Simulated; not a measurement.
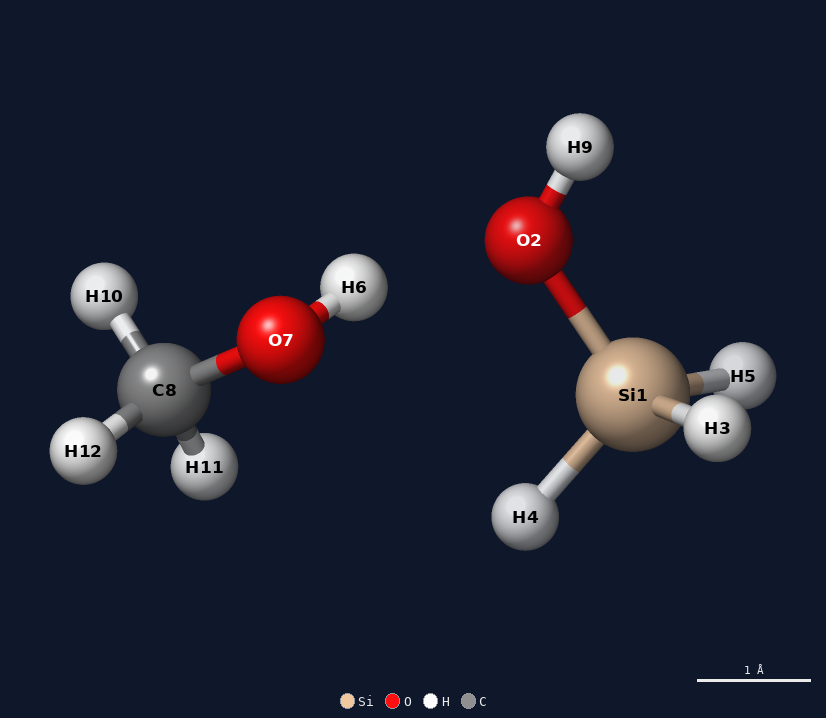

Numbered structure. The computed structure is the end point of a PBE0-D4/def2-TZVP optimisation.

List the bonds and their lengths.

| bond | length (Å) |
| --- | --- |
| Si1–O2 | 1.661 |
| Si1–H3 | 1.485 |
| Si1–H4 | 1.479 |
| Si1–H5 | 1.487 |
| O2–H9 | 0.958 |
| H6–O7 | 0.965 |
| O7–C8 | 1.405 |
| C8–H10 | 1.098 |
| C8–H11 | 1.098 |
| C8–H12 | 1.091 |

Time and hardware: the PBE0-D4/def2-TZVP run behind this (12 atoms in its input) took 90 s of wall time on 4 threads of Arm Neoverse V2. The host was shared, and the program was a development build.
